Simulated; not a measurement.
**CH2BrClOSi (SMILES ClC1(Br)O[SiH2]1): density, localisation and related maps**

```yaml
atoms:
  - { symbol: Cl, position_ang: [-0.3825, -1.5818, 1.6549] }
  - { symbol: C, position_ang: [-0.1298, -0.7972, 0.1083] }
  - { symbol: Br, position_ang: [-0.7293, -1.9130, -1.3504] }
  - { symbol: O, position_ang: [1.1754, -0.3044, -0.0694] }
  - { symbol: Si, position_ang: [0.0940, 0.9909, -0.0861] }
  - { symbol: H, position_ang: [0.1453, 1.8857, 1.0850] }
  - { symbol: H, position_ang: [-0.1119, 1.6519, -1.3880] }
```

Geometry: PBE0-D4/def2-TZVP.

Level of theory: isolated molecule in a Gaussian basis; Hartree-Fock.

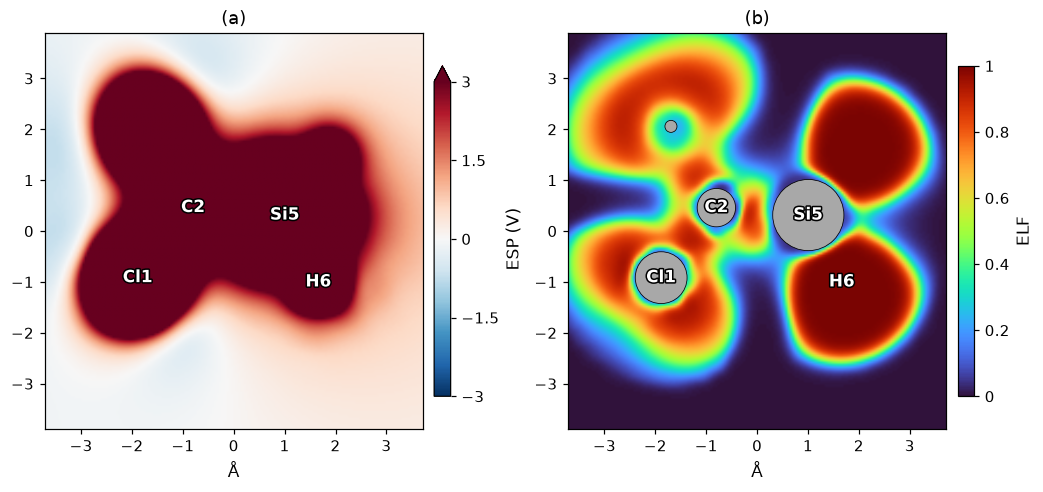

Figure 1. (a) electrostatic potential; (b) electron localisation function on the plane of atoms Cl1, C2 and Si5. Grey discs cover the atomic cores in the ELF map.

### Interpret the plot.

The plane passes through Cl, C, Si and H nuclei. C–Cl (1.75 Å): the ELF peaks at about 0.90 between the atoms: localised, covalent bonding. C–Si (1.81 Å): the ELF peaks at about 0.90 between the atoms (localised, covalent bonding). Si–H (1.47 Å): the ELF climbs to about 1 towards the hydrogen, as it does in any bond to H. The ELF also peaks beside Cl1 and Br3, away from the bonds: lone-pair regions. In this plane, outside the dense part of the molecule, the potential is most negative (−0.7 V) near Br3, which lies off the plane.

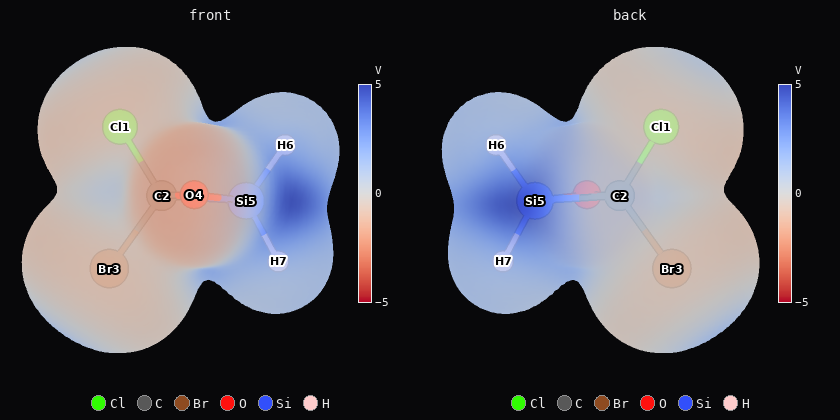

Figure 2. The electrostatic potential painted on the density surface at 0.004 e/bohr³, seen from the front and from behind; the colour scale runs from red (negative) to blue (positive).

### Which sites attract a positive test charge, and which a negative one?

A positive charge is drawn to the negative regions and a negative charge to the positive ones. The most negative region (about −1.8 V, or −42 kcal/mol for a unit charge) lies over O4, the most positive (about +4.6 V, or +106 kcal/mol for a unit charge) over Si5. Cl1 shows a σ-hole: about +0.7 V, or +16 kcal/mol for a unit charge at the tip opposite its bond, against about −0.5 V, or −12 kcal/mol for a unit charge on its flanks. Br3 shows a σ-hole: about +1.3 V, or +30 kcal/mol for a unit charge at the tip opposite its bond, against about −0.5 V, or −12 kcal/mol for a unit charge on its flanks. O4 is a likely acceptor of a hydrogen bond.

### What dipole moment does the calculation give?

Its dipole moment is 3.84 D.

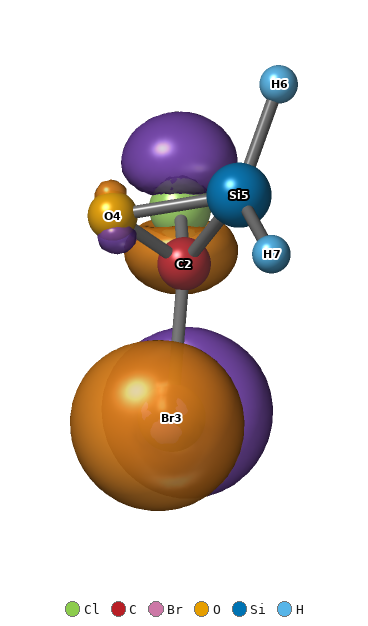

Figure 3. The HOMO−1 at ±0.15 Å⁻³ᐟ² (orange and purple are the two phases), seen at an oblique angle.

### Describe this orbital and give its energy.

Its weight (Hirshfeld) is mainly on Br3 (about 75 %) and Cl1 (about 20 %); largely a lone pair of Br3. Its energy is −11.17 eV.

Cost: the run behind this (7 atoms in its input) needed 23 s of wall time on one thread of Intel Xeon at 2.5 GHz (Skylake/Cascade Lake). Launch command: `dft run input.yaml --threads 1 --pin off --max-ram 2610MiB --events-out events.jsonl --progress --plain --runs-dir runs`. The host was shared, so the time is rough. The program was a development build.
